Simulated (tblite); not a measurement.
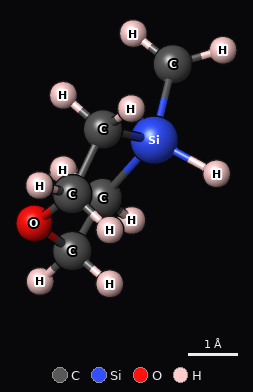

C5H11OSi (multiplicity 2), before the relaxation. A ball-and-stick model, seen from a free direction.

All numbers below come from tblite 0.8.0, GFN2-xTB geometry optimisation, gas phase.

```xyz
18

C     2.6612    0.7088    0.0478
Si    0.9373    0.3573    0.5051
C    -0.3164    1.3543   -0.4469
C    -1.7205    0.7487   -0.3391
O    -1.7372   -0.6188   -0.7810
C    -1.1234   -1.5331    0.1230
C     0.4060   -1.4026    0.1005
H     2.9729    0.5932   -0.9747
H     3.3565    1.0446    0.8036
H     0.7532    0.5940    1.9707
H    -0.3402    2.3938   -0.1041
H    -0.0270    1.3535   -1.5021
H    -2.1162    0.7966    0.7032
H    -2.4074    1.3013   -0.9710
H    -1.5358   -1.3835    1.1340
H    -1.3976   -2.5410   -0.1847
H     0.8574   -2.1138    0.8064
H     0.7685   -1.6469   -0.9022
```

**What does the optimiser find from here?**

The atom that moves furthest after the best rigid fit is H9 (0.079 Å). Largest moves by element: H 0.079 Å, Si 0.058 Å, O 0.027 Å, C 0.023 Å. Among the contacts that change: Si2–C3 1.863 → 1.916 Å, Si2–C7 1.882 → 1.917 Å, C4–O5 1.437 → 1.408 Å, Si2–H10 1.496 → 1.472 Å. Among the angles between lasting bonds that change: H8–C1–H9 120.8° → 114.6°, Si2–C1–H8 119.6° → 123.1°, O5–C6–H16 107.8° → 104.8°. The energy falls by 3.26 kcal/mol in 18 geometry steps. The run took 0.14 s on 1 thread of Arm Neoverse V1 (shared host).

Step by step:

```csv
step,"E − E(0), kcal/mol"
0,0.00
1,-1.39
2,-1.91
3,-2.38
4,-2.84
5,-3.06
6,-3.14
7,-3.17
8,-3.21
9,-3.23
10,-3.24
11,-3.25
12,-3.25
13,-3.26
14,-3.26
15,-3.26
16,-3.26
17,-3.26
18,-3.26
```

Final geometry:

```xyz
18

C     2.6709    0.7168    0.0558
Si    0.9437    0.3633    0.5628
C    -0.3307    1.3692   -0.4549
C    -1.7110    0.7278   -0.3395
O    -1.7529   -0.6155   -0.7591
C    -1.1179   -1.5180    0.1155
C     0.4053   -1.4187    0.1068
H     3.0195    0.6082   -0.9561
H     3.4167    1.0496    0.7529
H     0.7270    0.5944    2.0007
H    -0.3931    2.4042   -0.1227
H    -0.0373    1.3790   -1.5045
H    -2.0704    0.8036    0.6996
H    -2.4259    1.2447   -0.9881
H    -1.4941   -1.3687    1.1407
H    -1.4362   -2.5085   -0.2262
H     0.8119   -2.1570    0.7961
H     0.7659   -1.6681   -0.8911
```

After the run, drawn alike:

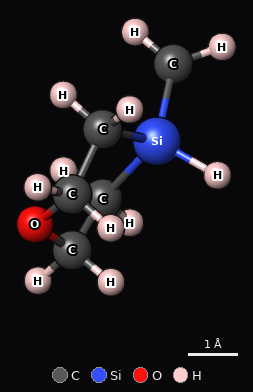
